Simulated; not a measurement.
**CHAlS (SMILES [CH][Al][S-]) (charge −1, doublet): density, localisation and related maps**

Input file:

```
crystal:
  periodic: [false, false, false]
  atoms:
    - {symbol: C, position_ang: [0.177686, -1.518434, 0.395061]}
    - {symbol: Al, position_ang: [0.625988, 0.248554, 0.040522]}
    - {symbol: S, position_ang: [1.596525, 2.080888, -0.072939]}
    - {symbol: H, position_ang: [-0.759709, -2.017897, 0.087757]}
basis:
  gaussian: {orbitals: def2-TZVPD}
total_charge: -1
magnetization: {spin_polarized: true, initial_magnetization: 1}
hamiltonian: {xc: pbe0}
output: {forces: true, orbitals: {seedname: orbitals}}
```

Command:

```sh
dft run input.yaml --threads 1 --pin off --max-ram 2610MiB --events-out events.jsonl --progress --plain --runs-dir runs
```

Geometry: PBE0-D3(BJ)/def2-SVPD.

Theory: isolated molecule in a Gaussian basis; Kohn-Sham density functional theory, functional PBE0.

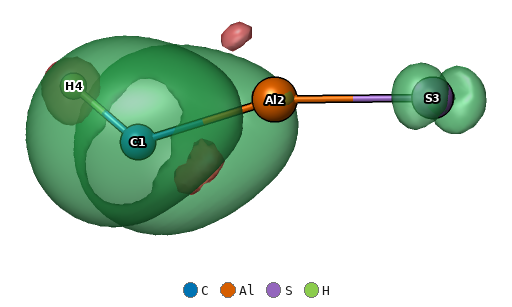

Figure 1. Isosurfaces of the spin density at +0.015 (green) and −0.015 e/Å³ (red), seen at a tilt.

### Where is the unpaired spin?

The unpaired spin (1 electron) lies mostly on C1 (about 0.8) and Al2 (about 0.2), in electrons by Hirshfeld's partition.

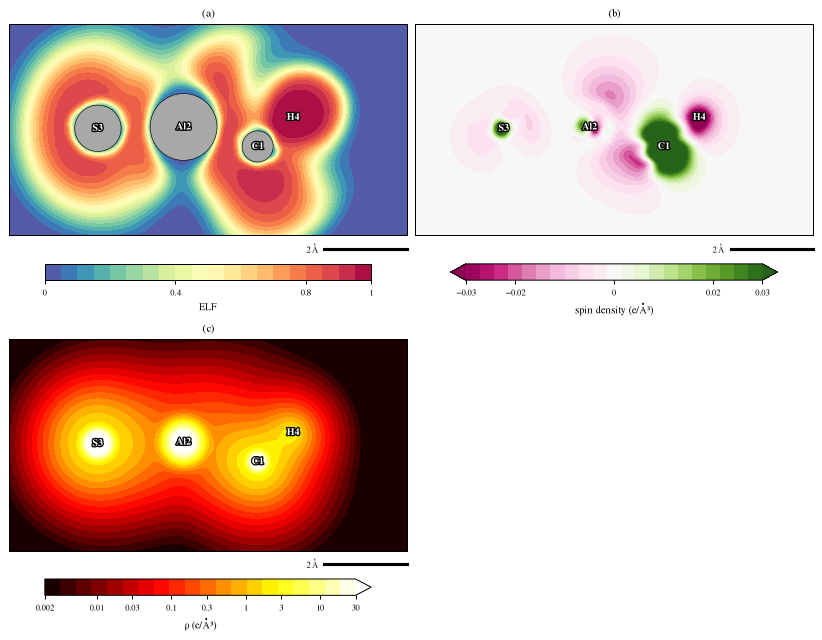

Figure 2. (a) ELF; (b) spin density; (c) total electron density on the molecular plane. Grey discs cover the atomic cores in the ELF map.

### Interpret the plot.

- Atoms in the plane: C, Al, S and H.
- C–Al (1.86 Å): ρ is about 0.75 e/Å³ halfway; the ELF peaks at about 0.90 in the valence shell of C, 0.7 Å from its nucleus, and is about 0.75 at the midpoint.
- Al–S (2.08 Å): ρ at the midpoint is about 0.75 e/Å³; the ELF peaks at about 0.85 in the valence shell of S, 0.9 Å from its nucleus, and is about 0.80 at the midpoint.
- C–H (1.11 Å): the density is about 1.9 e/Å³ at the midpoint; the ELF climbs to about 1 towards the hydrogen, as it does in any bond to H: an ordinary covalent bond to hydrogen.
- The ELF also peaks beside C1 and S3, away from the bonds: non-bonding electrons, paired or unpaired.

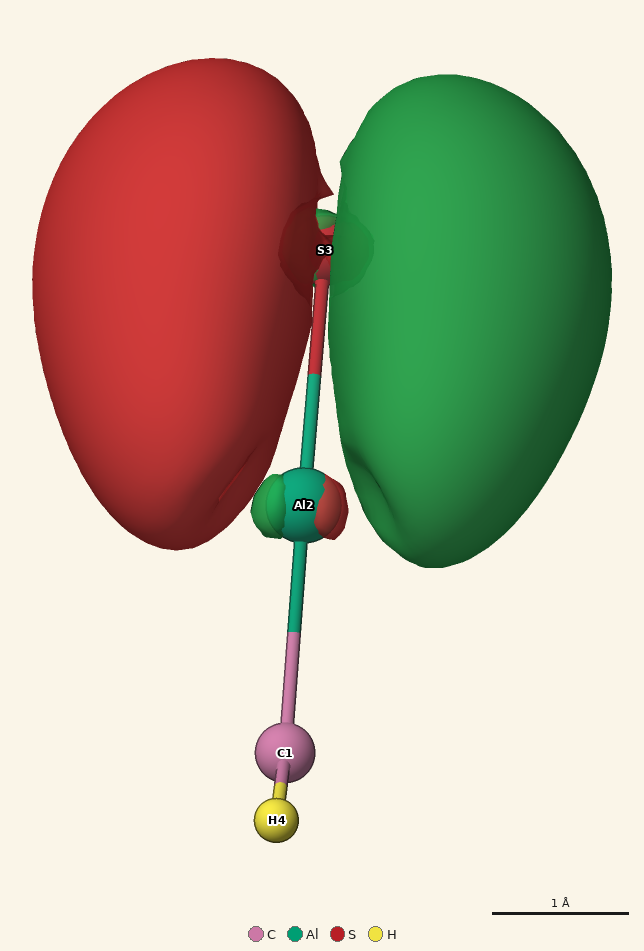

Figure 3. The HOMO−1 (β) at ±0.08 Å⁻³ᐟ² (green and red are the two phases), seen at an oblique angle.

### Where does this orbital lie, and at what energy?

It lies mainly on S3 (about 80 %) and Al2 (about 20 %); it changes sign across the molecular plane (π type). Its energy is −2.13 eV.

Cost: the run behind this (4 atoms in its input) took 8.1 s on one thread of Arm Neoverse V2. The host was shared, and the program was a development build.
